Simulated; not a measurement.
# A GaAs/AlAs heterostructure: alignment and tunnelling, part 2 of 4

Aim: the band alignment of GaAs/AlAs and what a thin layer of the second crystal passes. The lead is GaAs zinc blende(111) and the layer set into it AlAs zinc blende(111), on a common net of side 4.066 Å (+0.0 % and +0.4 % against typed lattice constants near PBE's). Layer spacings come from each crystal relaxed along the normal on that net, and the joins take bond lengths estimated from both crystals. The first steps treat the bulk crystals alone. A measured valence offset exists (0.57 eV, GaAs higher) and is compared at the end.

PBE DFT, plane waves, PAW files (the session's first sound run).

So far. Step 3 (Band edges, strain 0, crystal GaAs zinc blende(111)): The searched edges give 0.145 eV, as on the mesh.

**4. Relaxing along the normal, strain 0.0035, crystal AlAs zinc blende(111)**

System of this step: AlAs. The structure is trigonal, space group R3m (No. 160). Conventional cell: a = 4.066 Å, b = 4.066 Å, c = 9.900 Å, α = 90.00°, β = 90.00°, γ = 120.00°. Nearest to Al lie 4 As at 2.48 to 2.49 Å. As has 4 Al at 2.48 to 2.49 Å nearest. Farther neighbours are not listed.

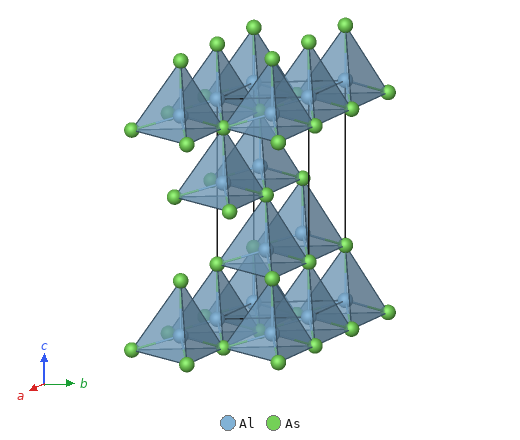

The cell of this step (aluminium light blue, arsenic green). 2×1×1 cells are drawn. Some periodic images of atoms are drawn too.

The crystal is held to the common net and relaxed along the normal.

input.yaml reads:

```yaml
crystal:
  lattice:
    - [4.066, 0.0, 0.0]
    - [-2.033, 3.5212592918, 0.0]
    - [0.0, 0.0, 9.9001692106]
  atoms:
    - { symbol: Al, position: [0.0, 0.0, 0.0] }
    - { symbol: As, position: [0.0, 0.0, 0.25] }
    - { symbol: Al, position: [0.3333333333, 0.6666666667, 0.3333333333] }
    - { symbol: As, position: [0.3333333333, 0.6666666667, 0.5833333333] }
    - { symbol: Al, position: [0.6666666667, 0.3333333333, 0.6666666667] }
    - { symbol: As, position: [0.6666666667, 0.3333333333, 0.9166666667] }
kpoints:
  mp_grid: { grid: [6, 6, 4] }
scf:
  occupations: { method: fixed }
  max_iter: 120
hamiltonian:
  xc: pbe
output: {}
relax:
  f_tol: 0.01
  max_steps: 40
  cell: { fix: [a, b, angles] }
```

On the command line:

```sh
$ dft run input.yaml --threads 4 --pin off --max-ram 16384MiB --backend cpu --events-out ev --progress --plain --runs-dir out
```

Numbers of over 12 decimals in the logs are rounded to 6 here.

Log:

```text
[...]
Crystal: 6 atoms, lattice volume = 141.745 Å³
Basis set: ecut = 420 eV, 2793 PW (Γ), exchange–correlation on 60×60×144 points (8 copies of the dense FFT grid, shifted against one another)
Bands: 33, of which v1, the nominal top of the filled ones, is band 27 counted from 1 (26 counted from 0)
Symmetry: 18 space group operations
[...]
k-points: 24 of 144 (time reversal used)
[...]
SCF iter   1: F=—  HF=-16183.830919 eV  |F-HF|=—  |Δ(HF+E_count)|=         —  Δρ=1.71e-3  dr2=7.89e-3  ethr=1.77e-3  ⟨swp⟩=4.8  Hψ=2874  notcnv=0  defer=72
[...]
SCF iter   7: F=-16183.828561 eV  HF=-16183.828561 eV  |F-HF|=7.23e-9  |Δ(HF+E_count)|=   1.74e-7  Δρ=1.30e-6  dr2=2.49e-9  ethr=1.85e-10  ⟨swp⟩=4.0  Hψ=2460  notcnv=0
SCF 1 converged in 7 iterations: F = -16183.828561 eV  dr2 = 2.49e-9
[...]
relax step   1: F+E_penalty+E_count = -16183.82856058 eV  Δ(F+E_penalty+E_count) = +0.000e0 eV  max|allowed force component| = 5.073e-2 eV/Å  Δτ_max = 0.0000 Å  P = -0.348 GPa  Ω = 141.745 Å³  fix = [a, b, alpha, beta, gamma]  reactions: a -0.594, b -0.594 GPa  (7 SCF iters, dr2 threshold 1.00e-7 eV, accepted)
Crystal: 6 atoms, lattice volume = 141.649 Å³
[...]
SCF iter   4: F=-16183.828998 eV  HF=-16183.828998 eV  |F-HF|=2.49e-8  |Δ(HF+E_count)|=   1.21e-7  Δρ=4.03e-6  dr2=2.58e-8  ethr=2.98e-10  ⟨swp⟩=4.0  Hψ=2426  notcnv=0
SCF 2 converged in 4 iterations: F = -16183.828998 eV  dr2 = 2.58e-8
relax step   2: F+E_penalty+E_count = -16183.82899801 eV  Δ(F+E_penalty+E_count) = -4.374e-4 eV  max|allowed force component| = 5.657e-3 eV/Å  Δτ_max = 0.0029 Å  P = -0.306 GPa  Ω = 141.649 Å³  energy of the carried Pulay correction = +1.666e-5 eV  fix = [a, b, alpha, beta, gamma]  reactions: a -0.504, b -0.504 GPa  (4 SCF iters, dr2 threshold 1.61e-7 eV, accepted)
Crystal: 6 atoms, lattice volume = 141.733 Å³
[...]
SCF iter   4: F=-16183.829005 eV  HF=-16183.829005 eV  |F-HF|=8.24e-9  |Δ(HF+E_count)|=   5.51e-8  Δρ=2.23e-6  dr2=9.35e-9  ethr=3.59e-11  ⟨swp⟩=4.2  Hψ=2516  notcnv=0
SCF 3 converged in 4 iterations: F = -16183.829005 eV  dr2 = 9.35e-9
relax step   3: F+E_penalty+E_count = -16183.82900480 eV  Δ(F+E_penalty+E_count) = -6.790e-6 eV  max|allowed force component| = 3.054e-4 eV/Å  Δτ_max = 0.0001 Å  P = -0.346 GPa  Ω = 141.733 Å³  energy of the carried Pulay correction = +2.168e-6 eV  fix = [a, b, alpha, beta, gamma]  reactions: a -0.514, b -0.514 GPa  (4 SCF iters, dr2 threshold 1.94e-8 eV, accepted)
[...]
SCF iter   5: F=-16183.829005 eV  HF=-16183.829005 eV  |F-HF|=9.09e-12  |Δ(HF+E_count)|=  1.82e-12  Δρ=1.28e-7  dr2=2.38e-11  ethr=1.00e-12  ⟨swp⟩=4.0  Hψ=2497  notcnv=0
SCF 4 converged in 5 iterations: F = -16183.829005 eV  dr2 = 2.38e-11
relax step   4: F+E_penalty+E_count = -16183.82900480 eV  Δ(F+E_penalty+E_count) = -1.946e-9 eV  max|allowed force component| = 3.091e-4 eV/Å  Δτ_max = 0.0000 Å  P = -0.346 GPa  Ω = 141.733 Å³  fix = [a, b, alpha, beta, gamma]  reactions: a -0.514, b -0.514 GPa  stress off target by 1.06e-2 GPa on what of the cell is left free  SCF on the basis re-selected at this cell (its energy is not comparable with the rows above)  (5 SCF iters)
basis re-selected at this cell: Δ(F+E_penalty+E_count) = -1.946e-9 eV, ΔP = +0.000 GPa vs the last step (what re-selecting the basis moved, of the pressure what is left beyond the Pulay correction that the steps carried, after the strain that the cell walked since its last selection, with what the two solves' SCF thresholds leave and, on support functions, any second-order correction that the steps lacked; it is no m [...]
SCF converged after 5 iterations
Free energy (F): -16183.829005 eV
[...]
Internal energy: -16183.829005 eV  (E = F + TS)
E sigma→0 (E₀):  -16183.829005 eV
Fermi energy:    5.961098 eV
[...]
--- Forces (eV/Å), atoms counted from 1 ---
  atom   1  Al     0.00000000     0.00000000     0.00030964
  atom   2  As     0.00000000    -0.00000000    -0.00030848
  atom   3  Al     0.00000000     0.00000000     0.00030964
  atom   4  As     0.00000000    -0.00000000    -0.00030848
  atom   5  Al     0.00000000     0.00000000     0.00030964
  atom   6  As     0.00000000    -0.00000000    -0.00030848
  max |Σ_I F_I| component: 3.50e-6 eV/Å
--- Stress (GPa, compression-positive) ---
       -0.513732      -0.000000       0.000000
       -0.000000      -0.513732       0.000000
        0.000000       0.000000      -0.010578
  P = ⅓ Tr σ = -0.3460 GPa (-3.460 kbar)
--- Relaxed structure (3 steps of the walk, 3 accepted, 1 SCFs on fresh bases) ---
[...]
cell:  # Å, volume = 141.7325 Å³
    - [4.066000, 0, 0]
    - [-2.033000, 3.521259, 0]
    - [0, 0, 9.899293]
  atoms:
    - { symbol: Al, position: [0, 0, -0.000299595] }
    - { symbol: As, position: [0, 0, 0.250300] }
    - { symbol: Al, position: [0.333333, 0.666667, 0.333034] }
    - { symbol: As, position: [0.333333, 0.666667, 0.583633] }
    - { symbol: Al, position: [0.666667, 0.333333, 0.666367] }
    - { symbol: As, position: [0.666667, 0.333333, 0.916966] }
```

Elapsed: 5.8 s, on 4 threads of Arm Neoverse V2, shared host; peak memory 0.45 GiB.

Little changed from the start: no atom moved by 0.005 Å and no cell edge by 0.1 %.

This step gave:

| Property | Result |
| --- | --- |
| free energy | -16183.8290 eV |
| Fermi energy | 5.961 eV |
| pressure | -0.3460 GPa |

**5. The bulk crystal and its band edges, strain 0.0035, crystal AlAs zinc blende(111)**

The band edges of the next crystal.

input.yaml reads:

```yaml
crystal:
  lattice:
    - [4.066, 0.0, 0.0]
    - [-2.033, 3.5212592918, 0.0]
    - [0.0, 0.0, 9.8992927281]
  atoms:
    - { symbol: Al, position: [0.0, 0.0, -0.0002995947] }
    - { symbol: As, position: [0.0, 0.0, 0.2502995947] }
    - { symbol: Al, position: [0.3333333333, 0.6666666667, 0.3330337386] }
    - { symbol: As, position: [0.3333333333, 0.6666666667, 0.5836329281] }
    - { symbol: Al, position: [0.6666666667, 0.3333333333, 0.6663670719] }
    - { symbol: As, position: [0.6666666667, 0.3333333333, 0.9169662614] }
kpoints:
  mp_grid: { grid: [8, 8, 4] }
  band_path: { path: [VBM, CBM], npoints: 24 }
scf:
  occupations: { method: fixed }
  max_iter: 120
hamiltonian:
  xc: pbe
output:
  eigenvalues: true
checkpoint:
  write: AlAs.run
  compress: false
  write_wavefunctions: false
```

Log:

```text
[...]
Crystal: 6 atoms, lattice volume = 141.733 Å³
Basis set: ecut = 420 eV, 2793 PW (Γ)
Bands: 33, of which v1, the nominal top of the filled ones, is band 27 counted from 1 (26 counted from 0)
Symmetry: 18 space group operations
[...]
k-points: 35 of 256 (time reversal used)
[...]
SCF iter   1: F=—  HF=-16183.846596 eV  |F-HF|=—  |Δ(HF+E_count)|=         —  Δρ=1.82e-3  dr2=8.95e-3  ethr=1.77e-3  ⟨swp⟩=4.8  Hψ=4183  notcnv=0  defer=107
[...]
SCF iter   7: F=-16183.843857 eV  HF=-16183.843857 eV  |F-HF|=8.41e-9  |Δ(HF+E_count)|=   1.78e-7  Δρ=1.39e-6  dr2=2.77e-9  ethr=1.85e-10  ⟨swp⟩=9.5  Hψ=4759  notcnv=0
SCF 1 converged in 7 iterations: F = -16183.843857 eV  dr2 = 2.77e-9
[...]
SCF converged after 7 iterations
Free energy (F): -16183.843857 eV
[...]
Internal energy: -16183.843857 eV  (E = F + TS)
E sigma→0 (E₀):  -16183.843857 eV
Fermi energy:    5.958699 eV
[...]
--- Band table (eV; the first three rows and the last of 35) ---
  k-point 0: bands = [... 23 lower, 5.2646, 5.9112, 5.9112, 5.9587, 7.6598, 8.0969, 8.0969, 10.1381, ... 2 higher]
  k-point 1: bands = [... 23 lower, 5.4448, 5.4448, 5.8369, 5.8369, 7.9313, 8.2053, 8.3341, 10.2719, ... 2 higher]
  k-point 2: bands = [... 23 lower, 5.6554, 5.6554, 5.6554, 5.6554, 7.8735, 8.5065, 8.5065, 10.5576, ... 2 higher]
  k-point 34: bands = [... 23 lower, 3.3530, 3.7966, 3.7966, 4.4713, 9.5322, 9.7132, 9.7132, 10.1757, ... 2 higher]
```

Wall time 12 s (4 threads); peak memory 0.45 GiB.

Numbers from this step:

| Property | Result |
| --- | --- |
| free energy | -16183.8439 eV |
| Fermi energy | 5.959 eV |
| gap on the k-mesh | 1.480 eV |
| gap on path | 1.480 eV, by band count; negative where bands overlap |
| edge places on path | 0, 0.8922 1/A along the path |

Electronic bands along the path, in eV, zero at the Fermi level (highest filled level under fixed occupations); v1 is the highest filled band, c1 the lowest empty one:

| point | v4 | v3 | v2 | v1 | c1 | c2 | c3 | c4 |
| --- | --- | --- | --- | --- | --- | --- | --- | --- |
| VBM | -0.69 | -0.05 | -0.05 | 0.00 | 1.70 | 2.14 | 2.14 | 4.18 |
| CBM | -2.05 | -2.05 | -1.25 | -1.25 | 1.48 | 2.27 | 2.86 | 2.86 |

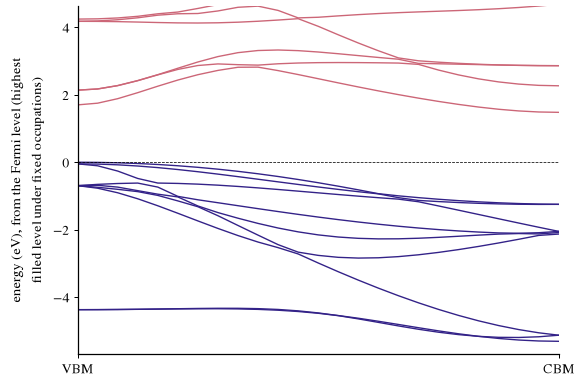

Electronic bands along the path; lines of filled and empty bands in two colours.

The searched edges give 1.48 eV, as on the mesh.

**6. Transmission through the layer, stack GaAs 12 / AlAs 2, barrier thickness 3.3 Å**

This step: PBE DFT, plane waves, PAW files; ballistic transmission by layer matching, the first crystal as both leads.

System of this step: GaAs (12) / AlAs (2). The cell holds 14 atoms: 7 As, 6 Ga and 1 Al. Cell: a = 4.066 Å, b = 4.066 Å, c = 23.286 Å, α = 95.0°, β = 85.0°, γ = 120.0°. Regions: 0: GaAs, 12 atoms (6 As and 6 Ga); 1: AlAs, 2 atoms (1 As and 1 Al). The structure's axis is c.

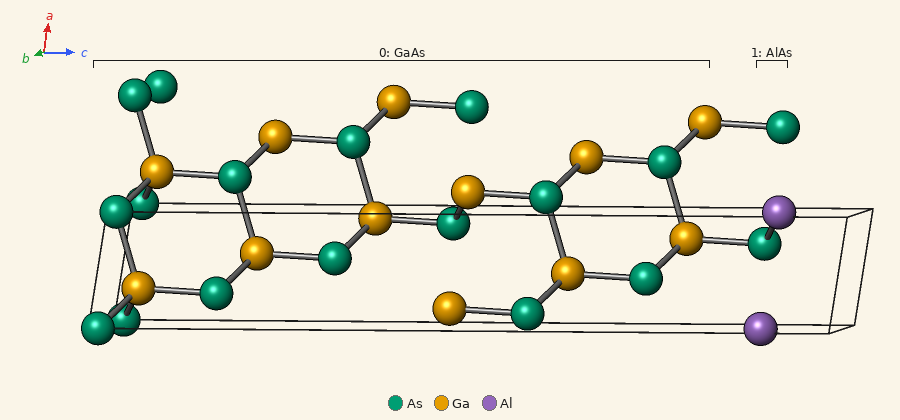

The cell of this step (arsenic teal, gallium orange, aluminium purple). Bonds to atoms that aren't drawn are left out. 2×1×1 cells are drawn. Some periodic images of atoms are drawn too.

The layer is set into the first crystal, whose middle serves as both leads. T(E) is solved over a window about the lead's gap, at the wavevectors (0, 0).

input.yaml reads:

```yaml
crystal:
  lattice:
    - [4.066, 0.0, 0.0]
    - [-2.033, 3.5212592918, 0.0]
    - [2.033, -1.1737530973, 23.1669795981]
  atoms:
    - { symbol: As, position: [0.0, 0.0, 0.0] }
    - { symbol: Ga, position: [0.3214777392, 0.6785222608, 0.0355667825] }
    - { symbol: As, position: [0.2856907746, 0.7143092254, 0.1429276762] }
    - { symbol: Ga, position: [0.6071685138, 0.3928314862, 0.1784944587] }
    - { symbol: As, position: [0.5713815492, 0.4286184508, 0.2858553525] }
    - { symbol: Ga, position: [-0.1071407116, 0.1071407116, 0.3214221349] }
    - { symbol: As, position: [-0.1429276762, 0.1429276762, 0.4287830287] }
    - { symbol: Ga, position: [0.178550063, 0.821449937, 0.4643498111] }
    - { symbol: As, position: [0.1427630984, 0.8572369016, 0.5717107049] }
    - { symbol: Ga, position: [0.4642408375, 0.5357591625, 0.6072774874] }
    - { symbol: As, position: [0.4284538729, 0.5715461271, 0.7146383812] }
    - { symbol: Ga, position: [-0.2500683879, 0.2500683879, 0.7502051636] }
    - { symbol: As, position: [-0.2858807269, 0.2858807269, 0.8576421808] }
    - { symbol: Al, position: [0.0356684561, 0.9643315439, 0.8929946317] }
kpoints:
  mp_grid: { grid: [8, 8, 1] }
scf:
  occupations: { method: fermi_dirac, width: 0.02585 }
  max_iter: 120
hamiltonian:
  xc: pbe
output:
  eigenvalues: true
  transmission:
    leads: [[5, 7]]
    kpoints: [[0.0, 0.0]]
    e_range: [-1.57, 2.03]
    de: 0.04
  write_potential: true
  write_density: true
  volumetric_format: npy
```

Log:

```text
Warning: crystal.symmetry: narrowed to the stabiliser of the k-point mesh — unitary ops 6 → 2; excluded 4 operations that carry a point of the 8×8×1 mesh (shift [0, 0, 0]) off the mesh (the run samples exactly the mesh kpoints.mp_grid names, as under crystal.symmetry.detect: false, and its converged state has the mesh's symmetry, not the crystal's; ε∞, the Born charges and the force constants of a linear response (`dielectric:` by the response, `phonons.method: dfpt`) are averaged over those of the crystal's operations that the state keeps within a tolerance, where `mesh_tensors`, `unaveraged_element` or `gamma_mean_max_change_ev_ang2` stands beside them; [rest of the remark cut]
[...]
Crystal: 14 atoms, lattice volume = 331.692 Å³
Basis set: ecut = 420 eV, 6479 PW (Γ)
Bands: 112, of which v1, the nominal top of the filled ones, is band 93 counted from 1 (92 counted from 0)
Symmetry: 2 space group operations
k-points: 21 of 64 (time reversal used)
[...]
SCF iter   1: F=—  HF=-57233.756762 eV  |F-HF|=—  |Δ(HF+E_count)|=         —  Δρ=1.83e-3  dr2=2.31e-2  ethr=1.77e-3  ⟨swp⟩=6.0  Hψ=8483  notcnv=0  defer=11
[...]
SCF iter   9: F=-57233.746411 eV  HF=-57233.746412 eV  |F-HF|=3.49e-8  |Δ(HF+E_count)|=   9.17e-8  Δρ=1.58e-6  dr2=4.60e-8  ethr=5.38e-11  ⟨swp⟩=8.0  Hψ=8072  notcnv=0
SCF 1 converged in 9 iterations: F = -57233.746411 eV  dr2 = 4.60e-8
[...]
transmission: 5 of 30 steps passed
transmission: 13 of 30 steps passed
[...]
transmission: 30 of 30 steps passed
SCF converged after 9 iterations
Free energy (F): -57233.746411 eV
[...]
Internal energy: -57233.746360 eV  (E = F + TS)
E sigma→0 (E₀):  -57233.746386 eV
Entropy (-TS):   -0.000051 eV (-0.004 meV/atom)
Fermi energy:    7.494240 eV
[...]
--- Band table (eV; the first three rows and the last of 21) ---
  k-point 0: bands = [... 89 lower, 7.0886, 7.3252, 7.3252, 7.3290, 7.6334, 8.2599, 8.3451, 8.5475, ... 15 higher]
  k-point 1: bands = [... 89 lower, 6.6608, 7.0077, 7.1188, 7.1370, 8.8662, 9.2961, 9.3091, 9.4168, ... 15 higher]
  k-point 2: bands = [... 89 lower, 6.3481, 6.4920, 6.5880, 6.7559, 9.0574, 9.2560, 9.4671, 9.5246, ... 15 higher]
  k-point 20: bands = [... 89 lower, 5.8307, 5.8930, 6.1616, 6.1994, 8.7281, 8.8047, 8.8471, 9.0879, ... 15 higher]
--- Transmission ---
  basis      : 121 plane waves across, 30 finite elements along
  points     : 1, as listed
  energies   : 91 from -1.570000 to 2.030000 eV about the Fermi level, 0.040000 eV apart; the leads are filled to 0.000000 eV, and channels, transmission and decay are at -0.010000 eV
  crystal 0  : As1Ga1, at the sites [5, 7], period 3.3112 Å, over 21.52 Å; its Hamiltonian steps by up to 2.3 meV
    offset         : up to 0.0000 Å between an atom of the period and one for which it stands
    channels       : 0.000000e0 a spin
    conductance    : none, the energies end too early or step too widely for 300 K: set another output.transmission.e_range or a lower de, or, where they end at an eighth of basis.ecutwfc, a higher one
    slowest decay  : 0.0088 /Å at (0.0000, 0.0000)
  junction   : crystal 0 to crystal 0, 12.41 to 32.27 Å
    transmission   : 0.000000e0 a spin
[...]
```

Wall time 25 s (4 threads); peak memory 1.3 GiB; 98 s of CPU time.

Numbers from this step:

| Item | Value |
| --- | --- |
| free energy | -57233.7464 eV |
| Fermi energy | 7.494 eV |
| potential step in the lower lead | 2.3 meV |
| slowest decay in the lead, at its filling level | 0.0088 Å⁻¹ |

One spin. Transmission, mean over the listed wavevectors against energy, zero at the Fermi level:

| energy (eV) | transmission, mean over the listed wavevectors |
| --- | --- |
| -1.410 | 0.937 |
| -1.210 | 0.938 |
| -1.010 | 2.43 |
| -0.890 | 2.48 |
| -0.810 | 2.47 |
| -0.610 | 2.37 |
| -0.410 | 2.14 |
| -0.210 | 1.56 |
| -0.010 | 0 |
| 0.190 | 0.927 |
| 0.390 | 0.943 |
| 0.590 | 0.957 |
| 0.790 | 1.02 |
| 0.990 | 1.08 |
| 1.190 | 1.04 |
| 1.390 | 0 |
| 1.590 | 0 |
| 1.790 | 0 |
| 1.990 | 0 |

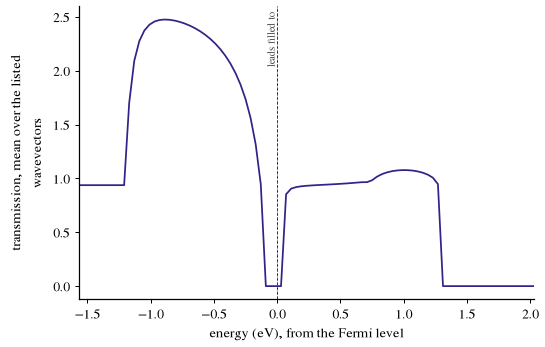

Transmission, mean over the listed wavevectors, plotted against energy.

Lower lead, k parallel (0, 0); values up to 1.5 1/Å, a degenerate pair printed once or twice; energies at which all values exceed this have no row. Table of Im kz of the slowest decaying states by energy, zero at the Fermi level:

| energy (eV) | decay 1 (Å⁻¹) | decay 2 (Å⁻¹) | decay 3 (Å⁻¹) | decay 4 (Å⁻¹) |
| --- | --- | --- | --- | --- |
| -1.490 | 0.365 | 0.365 | 0.983 | 1.17 |
| -1.010 | 0.862 | 1.14 | 1.32 | - |
| -0.490 | 0.718 | 1.09 | 1.29 | - |
| -0.010 | 0.00878 | 0.156 | 0.561 | 1.05 |
| 0.510 | 0.309 | 0.313 | 0.313 | 1.01 |
| 0.990 | 0.362 | 0.959 | 0.959 | 1.18 |
| 1.510 | 0.137 | 0.377 | 0.377 | 0.903 |
| 1.990 | 0.208 | 0.366 | 0.845 | 0.845 |

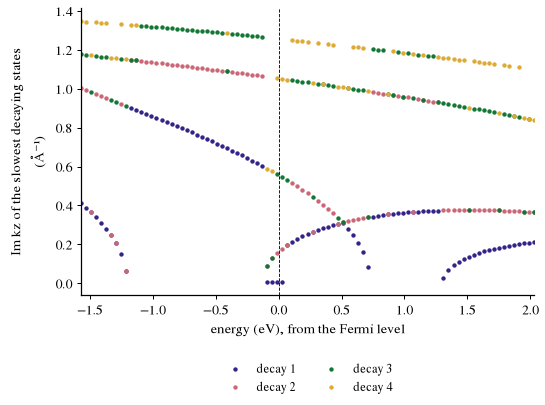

Im kz of the slowest decaying states against energy.

Lower lead, k parallel (0, 0). The Re kz of states that move upwards by energy, zero at the Fermi level:

| energy (eV) | channel 1 (Å⁻¹) | channel 2 (Å⁻¹) | channel 3 (Å⁻¹) |
| --- | --- | --- | --- |
| -1.4900 | -0.170 | - | - |
| -1.2500 | -0.143 | - | - |
| -1.0100 | -0.643 | -0.643 | -0.116 |
| -0.7700 | -0.479 | -0.479 | -0.0883 |
| -0.4900 | -0.321 | -0.321 | -0.0554 |
| -0.2500 | -0.172 | -0.172 | -0.0258 |
| -0.0100 | - | - | - |
| 0.2300 | 0.0326 | - | - |
| 0.5100 | 0.0729 | - | - |
| 0.7500 | -0.844 | 0.112 | - |
| 0.9900 | -0.591 | 0.159 | - |
| 1.2300 | -0.418 | 0.234 | - |
| 1.5100 | - | - | - |

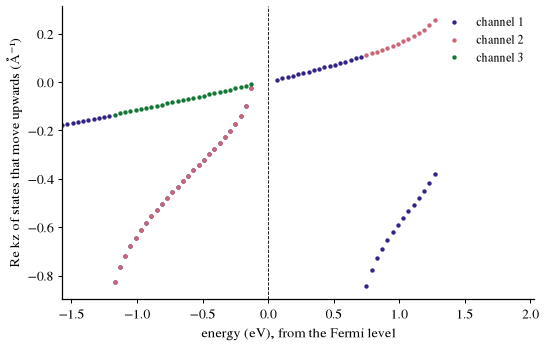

Re kz of states that move upwards against energy.

At the listed wavevectors the lead's channels close after -0.13 eV and open again at +0.07 eV (grid energies). At +0.27 eV, 0.2 eV over the upper of these grid energies, the mean transmission is 0.93, and at -0.33 eV it is 2.0. In the worse lead the potential repeats within 2.3 meV, which the program lets pass.

(Continued in part 3 of 4.)

[Logs are printed without paths, hosts, clocks, repeated set-up lines and the standing remarks that a program may print on its own settings, such as how far it seeks lower states.]

[Hosts, paths, dates, database ids (printed as entryN), source tags and the programs' standing remarks are cut or masked in the printed files.]
